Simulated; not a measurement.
# Geometry relaxation, with input and output: GeF$_{3}$ (part 1 of 3)

GeF$_{3}$ (P6₃/mmc, 8 atoms in the cell), computed with DFT PBE, scalar-relativistic, plane waves, PAW, no spin polarisation.

The structure was made by swapping elements on the sites of another compound; it need not be a known phase. It belongs to a series of runs on one base structure; here: anti-Na3As type (P6_3/mmc, No. 194).

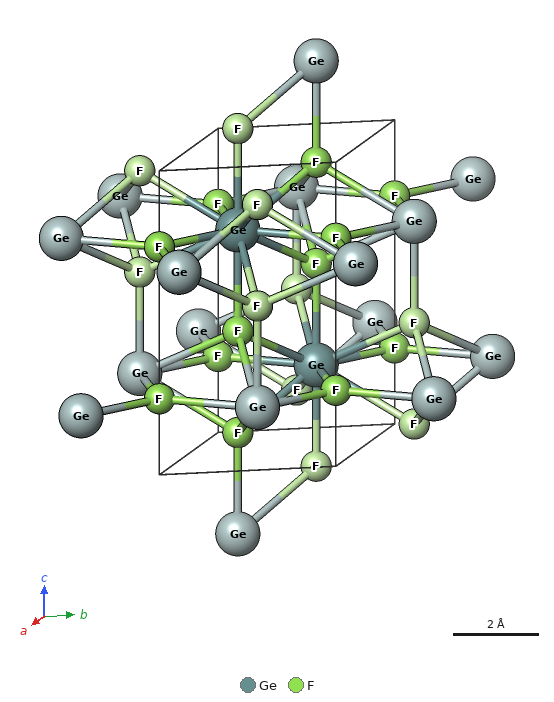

**Figure 1.** The input geometry (ball-and-stick view of the cell of the calculation, seen slightly off an axis; neighbours outside the cell are drawn fainter).

## Summary

- outcome: converged
- space group (tolerance 0.01 Å): P6₃/mmc (194)
- electrons treated: 70
- free energy: −13436.6995 eV
- Fermi energy: 6.251 eV
- gap on the k-point mesh: none (metallic)
- pressure: −0.02 GPa
- final volume: 89.47 Å³
- largest force (length of the vector) at the end: 0.003 eV/Å
- final cell: a = 4.027 Å, b = 4.027 Å, c = 6.370 Å, α = 90.00°, β = 90.00°, γ = 120.00°
- hardware: 1 thread of Arm Neoverse V1, 24 GiB of memory available, shared host
- wall time: 66 s
- peak memory: 0.41 GiB

## Input
```yaml
crystal:
  lattice:
    - [4.232662492, 0.0, 0.0]
    - [-2.116331246, 3.6655932437, 0.0]
    - [0.0, 0.0, 7.3945658869]
  atoms:
    - { symbol: Ge, position: [0.3333333333, 0.6666666667, 0.25] }
    - { symbol: Ge, position: [0.6666666667, 0.3333333333, 0.75] }
    - { symbol: F, position: [0.0, 0.0, 0.25] }
    - { symbol: F, position: [0.0, 0.0, 0.75] }
    - { symbol: F, position: [0.3333333333, 0.6666666667, 0.5833] }
    - { symbol: F, position: [0.6666666667, 0.3333333333, 0.0833] }
    - { symbol: F, position: [0.3333333333, 0.6666666667, 0.9167] }
    - { symbol: F, position: [0.6666666667, 0.3333333333, 0.4167] }
basis:
  ecutwfc: 420
kpoints:
  mp_grid: { grid: [6, 6, 4] }
hamiltonian:
  xc: pbe
scf:
  occupations: { method: gaussian, width: 0.1 }
  lower_state_search: "off"
output:
  forces: true
  stress: true
  eigenvalues: true
relax:
  adjacent_minimum: "off"
  f_tol: 0.04
  max_steps: 70
  cell: { stress_tol: 0.4 }
```

Launch command:
```bash
dft run input.yaml --threads 1 --pin off --max-ram 2560MiB --backend cpu --events-out ev --progress --plain --runs-dir out
```

## Log
```
Engine: dft, aarch64-unknown-linux-gnu
Pseudopotentials: kind: paw
Pseudopotential: Ge, paw, valence charge 14, recommended cutoff 420 eV (normal), Ge.paw
Pseudopotential: F, paw, valence charge 7, recommended cutoff 420 eV (normal), F.paw
Functional definition: PBE
  parameter kappa = 0.804
  parameter beta = 0.06672455060314922
  exchange = pbe_x(kappa = kappa, mu = beta*pi^2/3)
  correlation = pbe_c(beta = beta)
Crystal: 8 atoms, lattice volume = 114.728 Å³
Basis set: ecut = 420 eV, 2251 PW (Γ), exchange–correlation on 60×60×100 points (8 copies of the dense FFT grid, shifted against one another)
Bands: 43, of which v1, the nominal top of the filled ones, is band 35 counted from 1 (34 counted from 0)
Symmetry: 24 space group operations
Space group: P63/mmc (ITA 194), of the structure as read, at distance tolerance 4.9e-5 Å
k-points: 21 of 144
Non-local potential: Ge, projectors of the file, l = 0: 2, l = 1: 2, l = 2: 3, l = 3: 1
Non-local potential: F, projectors of the file, l = 0: 2, l = 1: 2, l = 2: 1
PAW form: soft (Blöchl's): semilocal exchange-correlation on the pseudo side does not see the compensation charge
PAW one-centre angular grid: Ge, 590 points (default); XC on 64 Gauss nodes
PAW one-centre angular grid: F, 110 points (default); XC on 64 Gauss nodes
Initial density: superposition of atomic densities (neutral atoms: chi_scale 0, normalization atom), corrected by the library's trained network
Initial wavefunctions: pseudopotential atomic-orbital guess
Functional: x = pbe(κ = 0.804, μ = 0.2195149727645171), c = pbe(β = 0.06672455060314922)
SCF iter   1: F=—  HF=-13433.916039 eV  |F-HF|=—  |Δ(HF+E_count)|=         —  Δρ=1.60e-2  dr2=3.21e-1  ethr=1.77e-3  ⟨swp⟩=5.2  Hψ=2928  notcnv=0  defer=19
preconditioner: auto → LDOS  [metal: Δε(μ)=0.011 eV  Ē_g=17.337 eV  σ=0.100 eV  W_gap=0.06  n_scr=34 (ndim 8)  ℏωp=29.0 eV  f_vac=0.088  D(μ)=7.44/eV (n_scr^D=80)  β→1.0]
SCF iter   2: F=—  HF=-13433.873752 eV  |F-HF|=—  |Δ(HF+E_count)|=   4.23e-2  Δρ=7.55e-3  dr2=7.17e-2  ethr=4.58e-4  ⟨swp⟩=2.0  Hψ=1197  notcnv=0  defer=21
SCF iter   3: F=—  HF=-13433.874036 eV  |F-HF|=—  |Δ(HF+E_count)|=   2.84e-4  Δρ=3.99e-3  dr2=1.39e-2  ethr=1.02e-4  ⟨swp⟩=2.0  Hψ=1401  notcnv=0  defer=21
SCF iter   4: F=—  HF=-13433.872785 eV  |F-HF|=—  |Δ(HF+E_count)|=   1.25e-3  Δρ=9.13e-4  dr2=1.43e-3  ethr=1.99e-5  ⟨swp⟩=2.2  Hψ=1209  notcnv=0  defer=21
SCF iter   5: F=—  HF=-13433.872000 eV  |F-HF|=—  |Δ(HF+E_count)|=   7.84e-4  Δρ=6.99e-4  dr2=5.26e-4  ethr=2.04e-6  ⟨swp⟩=2.0  Hψ=1521  notcnv=0  defer=21
SCF iter   6: F=—  HF=-13433.871982 eV  |F-HF|=—  |Δ(HF+E_count)|=   1.89e-5  Δρ=3.52e-4  dr2=1.71e-4  ethr=7.52e-7  ⟨swp⟩=1.0  Hψ=882  notcnv=0  defer=21
SCF iter   7: F=—  HF=-13433.871941 eV  |F-HF|=—  |Δ(HF+E_count)|=   4.09e-5  Δρ=8.74e-5  dr2=8.60e-6  ethr=2.45e-7  ⟨swp⟩=2.0  Hψ=1468  notcnv=0  defer=21
SCF iter   8: F=—  HF=-13433.872155 eV  |F-HF|=—  |Δ(HF+E_count)|=   2.15e-4  Δρ=1.67e-5  dr2=1.01e-7  ethr=1.23e-8  ⟨swp⟩=2.0  Hψ=1393  notcnv=0  defer=21
SCF iter   9: F=-13433.872156 eV  HF=-13433.872156 eV  |F-HF|=3.25e-9  |Δ(HF+E_count)|=   1.26e-7  Δρ=3.61e-6  dr2=8.89e-9  ethr=1.43e-10  ⟨swp⟩=9.3  Hψ=3664  notcnv=0
SCF 1 converged in 9 iterations: F = -13433.872156 eV  dr2 = 8.89e-9
  greatest PAW one-centre occupation: 0.998 electrons in one spin orbital (limit 2), on the Ge atom at site 1 (counted from 0), in its partial waves of l = 2
relax step   1: F+E_penalty+E_count = -13433.87215559 eV  Δ(F+E_penalty+E_count) = +0.000e0 eV  max|allowed force component| = 7.012e-1 eV/Å  Δτ_max = 0.0000 Å  P = -15.496 GPa  Ω = 114.728 Å³  (9 SCF iters, dr2 threshold 1.00e-7 eV, accepted)
Crystal: 8 atoms, lattice volume = 101.123 Å³
Basis set: ecut = 420 eV, 1979 PW (Γ), exchange–correlation on 60×60×100 points (8 copies of the dense FFT grid, shifted against one another)
Initial density: handed on by an earlier stage of this run
Initial wavefunctions: those handed on with the density
iter 1 solved again at ethr=1.61e-4 eV; its pass at ethr=3.10e-3 eV (dr2=1.13e-1 eV) is discarded
SCF iter   1: F=—  HF=-13435.370836 eV  |F-HF|=—  |Δ(HF+E_count)|=         —  Δρ=1.32e-2  dr2=1.13e-1  ethr=1.61e-4  ⟨swp⟩=1.1  Hψ=3943  notcnv=0
preconditioner: auto → LDOS  [metal: Δε(μ)=0.007 eV  Ē_g=18.212 eV  σ=0.100 eV  W_gap=0.04  n_scr=34 (ndim 8)  ℏωp=30.9 eV  f_vac=0.062  D(μ)=7.11/eV (n_scr^D=84)  β→1.0]
SCF iter   2: F=—  HF=-13435.344472 eV  |F-HF|=—  |Δ(HF+E_count)|=   2.64e-2  Δρ=6.98e-3  dr2=3.32e-2  ethr=1.61e-4  ⟨swp⟩=2.0  Hψ=1806  notcnv=0
SCF iter   3: F=—  HF=-13435.343920 eV  |F-HF|=—  |Δ(HF+E_count)|=   5.51e-4  Δρ=3.80e-3  dr2=1.90e-2  ethr=4.74e-5  ⟨swp⟩=2.0  Hψ=1145  notcnv=0
SCF iter   4: F=—  HF=-13435.338745 eV  |F-HF|=—  |Δ(HF+E_count)|=   5.17e-3  Δρ=3.15e-3  dr2=9.24e-3  ethr=2.72e-5  ⟨swp⟩=2.0  Hψ=1113  notcnv=0
SCF iter   5: F=—  HF=-13435.337110 eV  |F-HF|=—  |Δ(HF+E_count)|=   1.64e-3  Δρ=1.07e-3  dr2=1.03e-3  ethr=1.32e-5  ⟨swp⟩=1.0  Hψ=903  notcnv=0
SCF iter   6: F=—  HF=-13435.336858 eV  |F-HF|=—  |Δ(HF+E_count)|=   2.52e-4  Δρ=4.50e-4  dr2=2.23e-4  ethr=1.47e-6  ⟨swp⟩=2.8  Hψ=1591  notcnv=0
SCF iter   7: F=—  HF=-13435.337013 eV  |F-HF|=—  |Δ(HF+E_count)|=   1.55e-4  Δρ=1.70e-4  dr2=3.21e-5  ethr=3.19e-7  ⟨swp⟩=1.0  Hψ=911  notcnv=0
SCF iter   8: F=—  HF=-13435.337010 eV  |F-HF|=—  |Δ(HF+E_count)|=   3.51e-6  Δρ=4.44e-5  dr2=1.45e-6  ethr=4.59e-8  ⟨swp⟩=2.4  Hψ=1572  notcnv=0
SCF iter   9: F=-13435.337010 eV  HF=-13435.337010 eV  |F-HF|=3.53e-9  |Δ(HF+E_count)|=   2.65e-9  Δρ=5.78e-6  dr2=2.07e-8  ethr=1.14e-9  ⟨swp⟩=5.6  Hψ=3431  notcnv=0
SCF 2 converged in 9 iterations: F = -13435.337010 eV  dr2 = 2.07e-8
  greatest PAW one-centre occupation: 0.999 electrons in one spin orbital (limit 2), on the Ge atom at site 1 (counted from 0), in its partial waves of l = 2
relax step   2: F+E_penalty+E_count = -13435.33700990 eV  Δ(F+E_penalty+E_count) = -1.465e0 eV  max|allowed force component| = 8.298e-1 eV/Å  Δτ_max = 0.0491 Å  P = -12.481 GPa  Ω = 101.123 Å³  energy of the carried Pulay correction = +5.969e-2 eV  (9 SCF iters, dr2 threshold 8.00e-7 eV, accepted)
Crystal: 8 atoms, lattice volume = 92.230 Å³
Basis set: ecut = 420 eV, 1799 PW (Γ), exchange–correlation on 60×60×100 points (8 copies of the dense FFT grid, shifted against one another)
iter 1 solved again at ethr=1.09e-4 eV; its pass at ethr=3.10e-3 eV (dr2=7.61e-2 eV) is discarded
SCF iter   1: F=—  HF=-13436.317155 eV  |F-HF|=—  |Δ(HF+E_count)|=         —  Δρ=1.70e-2  dr2=7.57e-2  ethr=1.09e-4  ⟨swp⟩=1.5  Hψ=3945  notcnv=0
preconditioner: auto → LDOS  [metal: Δε(μ)=0.008 eV  Ē_g=19.069 eV  σ=0.100 eV  W_gap=0.05  n_scr=22 (ndim 8)  ℏωp=32.3 eV  f_vac=0.047  D(μ)=7.90/eV (n_scr^D=98)  β→1.0]
SCF iter   2: F=—  HF=-13436.301223 eV  |F-HF|=—  |Δ(HF+E_count)|=   1.59e-2  Δρ=6.54e-3  dr2=2.03e-2  ethr=1.08e-4  ⟨swp⟩=2.0  Hψ=1806  notcnv=0
SCF iter   3: F=—  HF=-13436.299074 eV  |F-HF|=—  |Δ(HF+E_count)|=   2.15e-3  Δρ=2.75e-3  dr2=9.26e-3  ethr=2.90e-5  ⟨swp⟩=2.0  Hψ=1639  notcnv=0
SCF iter   4: F=—  HF=-13436.296804 eV  |F-HF|=—  |Δ(HF+E_count)|=   2.27e-3  Δρ=2.51e-3  dr2=6.05e-3  ethr=1.32e-5  ⟨swp⟩=2.0  Hψ=1113  notcnv=0
SCF iter   5: F=—  HF=-13436.295960 eV  |F-HF|=—  |Δ(HF+E_count)|=   8.44e-4  Δρ=1.69e-3  dr2=2.50e-3  ethr=8.64e-6  ⟨swp⟩=1.0  Hψ=903  notcnv=0
SCF iter   6: F=—  HF=-13436.295138 eV  |F-HF|=—  |Δ(HF+E_count)|=   8.22e-4  Δρ=3.59e-4  dr2=9.79e-5  ethr=3.56e-6  ⟨swp⟩=2.0  Hψ=1605  notcnv=0
SCF iter   7: F=—  HF=-13436.295374 eV  |F-HF|=—  |Δ(HF+E_count)|=   2.36e-4  Δρ=1.35e-4  dr2=1.40e-5  ethr=1.40e-7  ⟨swp⟩=2.2  Hψ=1299  notcnv=0
SCF iter   8: F=—  HF=-13436.295374 eV  |F-HF|=—  |Δ(HF+E_count)|=   6.48e-7  Δρ=6.55e-5  dr2=3.90e-6  ethr=2.00e-8  ⟨swp⟩=1.6  Hψ=1189  notcnv=0
SCF iter   9: F=-13436.295373 eV  HF=-13436.295373 eV  |F-HF|=3.95e-7  |Δ(HF+E_count)|=   2.64e-7  Δρ=2.30e-5  dr2=4.79e-7  ethr=1.14e-9  ⟨swp⟩=3.2  Hψ=2959  notcnv=0
SCF 3 converged in 9 iterations: F = -13436.295373 eV  dr2 = 4.79e-7
relax step   3: F+E_penalty+E_count = -13436.29537295 eV  Δ(F+E_penalty+E_count) = -9.584e-1 eV  max|allowed force component| = 7.761e-1 eV/Å  Δτ_max = 0.0689 Å  P = -6.824 GPa  Ω = 92.230 Å³  energy of the carried Pulay correction = +1.030e-1 eV  (9 SCF iters, dr2 threshold 8.00e-7 eV, accepted)
Crystal: 8 atoms, lattice volume = 86.541 Å³
Basis set: ecut = 420 eV, 1725 PW (Γ), exchange–correlation on 60×60×100 points (8 copies of the dense FFT grid, shifted against one another)
iter 1 solved again at ethr=1.24e-4 eV; its pass at ethr=3.10e-3 eV (dr2=8.68e-2 eV) is discarded
SCF iter   1: F=—  HF=-13436.724062 eV  |F-HF|=—  |Δ(HF+E_count)|=         —  Δρ=2.08e-2  dr2=8.39e-2  ethr=1.24e-4  ⟨swp⟩=1.9  Hψ=4011  notcnv=0
preconditioner: auto → LDOS  [metal: Δε(μ)=0.028 eV  Ē_g=19.869 eV  σ=0.100 eV  W_gap=0.15  n_scr=22 (ndim 8)  ℏωp=33.4 eV  f_vac=0.034  D(μ)=5.75/eV (n_scr^D=54)  β→1.0]
SCF iter   2: F=—  HF=-13436.714534 eV  |F-HF|=—  |Δ(HF+E_count)|=   9.53e-3  Δρ=6.35e-3  dr2=1.51e-2  ethr=1.20e-4  ⟨swp⟩=2.0  Hψ=1806  notcnv=0
SCF iter   3: F=—  HF=-13436.710522 eV  |F-HF|=—  |Δ(HF+E_count)|=   4.01e-3  Δρ=1.84e-3  dr2=3.20e-3  ethr=2.16e-5  ⟨swp⟩=2.0  Hψ=1760  notcnv=0
SCF iter   4: F=—  HF=-13436.708908 eV  |F-HF|=—  |Δ(HF+E_count)|=   1.61e-3  Δρ=1.37e-3  dr2=1.52e-3  ethr=4.57e-6  ⟨swp⟩=2.0  Hψ=1481  notcnv=0
SCF iter   5: F=—  HF=-13436.708860 eV  |F-HF|=—  |Δ(HF+E_count)|=   4.86e-5  Δρ=1.00e-3  dr2=7.63e-4  ethr=2.17e-6  ⟨swp⟩=1.0  Hψ=903  notcnv=0
SCF iter   6: F=—  HF=-13436.708780 eV  |F-HF|=—  |Δ(HF+E_count)|=   7.96e-5  Δρ=3.06e-4  dr2=7.52e-5  ethr=1.09e-6  ⟨swp⟩=2.6  Hψ=1562  notcnv=0
SCF iter   7: F=—  HF=-13436.708765 eV  |F-HF|=—  |Δ(HF+E_count)|=   1.53e-5  Δρ=1.26e-4  dr2=1.21e-5  ethr=1.07e-7  ⟨swp⟩=2.6  Hψ=1587  notcnv=0
SCF iter   8: F=—  HF=-13436.708763 eV  |F-HF|=—  |Δ(HF+E_count)|=   2.01e-6  Δρ=4.99e-5  dr2=2.08e-6  ethr=1.73e-8  ⟨swp⟩=2.2  Hψ=1272  notcnv=0
SCF iter   9: F=-13436.708762 eV  HF=-13436.708762 eV  |F-HF|=5.49e-8  |Δ(HF+E_count)|=   3.03e-7  Δρ=1.19e-5  dr2=1.15e-7  ethr=1.14e-9  ⟨swp⟩=5.1  Hψ=3515  notcnv=0
SCF 4 converged in 9 iterations: F = -13436.708762 eV  dr2 = 1.15e-7
relax step   4: F+E_penalty+E_count = -13436.70876232 eV  Δ(F+E_penalty+E_count) = -4.134e-1 eV  max|allowed force component| = 9.541e-2 eV/Å  Δτ_max = 0.0848 Å  P = +2.878 GPa  Ω = 86.541 Å³  energy of the carried Pulay correction = +1.327e-1 eV  (9 SCF iters, dr2 threshold 8.00e-7 eV, accepted)
Crystal: 8 atoms, lattice volume = 87.682 Å³
iter 1 solved again at ethr=5.10e-6 eV; its pass at ethr=3.10e-3 eV (dr2=3.57e-3 eV) is discarded
SCF iter   1: F=—  HF=-13436.723180 eV  |F-HF|=—  |Δ(HF+E_count)|=         —  Δρ=5.51e-3  dr2=3.61e-3  ethr=5.10e-6  ⟨swp⟩=1.9  Hψ=3941  notcnv=0
preconditioner: auto → LDOS  [metal: Δε(μ)=0.010 eV  Ē_g=19.747 eV  σ=0.100 eV  W_gap=0.06  n_scr=22 (ndim 8)  ℏωp=33.2 eV  f_vac=0.040  D(μ)=5.53/eV (n_scr^D=54)  β→1.0]
SCF iter   2: F=—  HF=-13436.723340 eV  |F-HF|=—  |Δ(HF+E_count)|=   1.60e-4  Δρ=9.61e-4  dr2=4.00e-4  ethr=5.10e-6  ⟨swp⟩=2.2  Hψ=1612  notcnv=0
SCF iter   3: F=—  HF=-13436.723475 eV  |F-HF|=—  |Δ(HF+E_count)|=   1.35e-4  Δρ=4.61e-4  dr2=2.20e-4  ethr=5.72e-7  ⟨swp⟩=2.0  Hψ=1573  notcnv=0
SCF iter   4: F=—  HF=-13436.723401 eV  |F-HF|=—  |Δ(HF+E_count)|=   7.43e-5  Δρ=3.78e-4  dr2=1.15e-4  ethr=3.15e-7  ⟨swp⟩=2.0  Hψ=1113  notcnv=0
SCF iter   5: F=—  HF=-13436.723385 eV  |F-HF|=—  |Δ(HF+E_count)|=   1.57e-5  Δρ=2.05e-4  dr2=3.99e-5  ethr=1.64e-7  ⟨swp⟩=1.0  Hψ=903  notcnv=0
SCF iter   6: F=—  HF=-13436.723369 eV  |F-HF|=—  |Δ(HF+E_count)|=   1.61e-5  Δρ=5.47e-5  dr2=2.34e-6  ethr=5.71e-8  ⟨swp⟩=2.0  Hψ=1608  notcnv=0
SCF iter   7: F=-13436.723368 eV  HF=-13436.723369 eV  |F-HF|=5.85e-7  |Δ(HF+E_count)|=   2.99e-7  Δρ=2.99e-5  dr2=6.98e-7  ethr=1.14e-9  ⟨swp⟩=5.1  Hψ=3753  notcnv=0
SCF 5 converged in 7 iterations: F = -13436.723368 eV  dr2 = 6.98e-7
relax step   5: F+E_penalty+E_count = -13436.72336828 eV  Δ(F+E_penalty+E_count) = -1.461e-2 eV  max|allowed force component| = 1.623e-2 eV/Å  Δτ_max = 0.0239 Å  P = +2.007 GPa  Ω = 87.682 Å³  energy of the carried Pulay correction = +1.266e-1 eV  (7 SCF iters, dr2 threshold 8.00e-7 eV, accepted)
```
